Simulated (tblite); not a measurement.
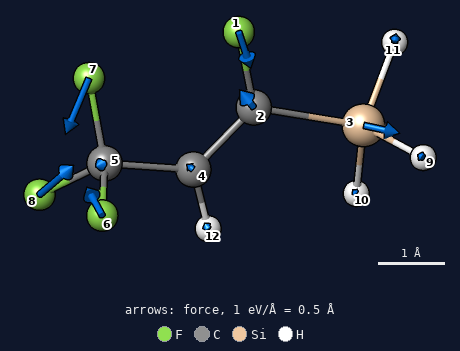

Starting geometry of C₃H₄F₄Si with the computed forces as blue arrows. Style: ball-and-stick. Shown at a tilt.

Theory: tblite 0.8.0, GFN2-xTB geometry optimisation, gas phase. 

Is this structure relaxed? If not, where do the atoms go?

Answer. It isn't relaxed: the largest force vector, on F8, is 1.98 eV/Å. The final displacements have little in common with the starting forces (cosine between the two patterns 0.23). Over 82 geometry steps the energy falls by 33.8 kJ/mol. The atom that moves furthest after the best rigid fit is F1 (0.70 Å). By element the largest moves are F 0.70 Å, H 0.55 Å, C 0.25 Å, Si 0.12 Å. Near-neighbour distances that change, for instance: C5–F8 1.397 → 1.343 Å, C5–F6 1.388 → 1.345 Å, C2–Si3 1.870 → 1.906 Å, C5–F7 1.372 → 1.342 Å. Bond angles that change, for instance: Si3–C2–C4 118.1° → 127.5°, F1–C2–Si3 119.6° → 113.4°, F7–C5–F8 111.6° → 106.4°. Among other motions, groups turn about C4–C5 by about 35°, C2–Si3 by about 30°.

The GFN2-xTB geometry optimisation behind this (12 atoms in its input) took 0.79 s of wall time on one thread of Arm Neoverse N1, with a peak memory of 0.18 GiB. The host was shared with other jobs.
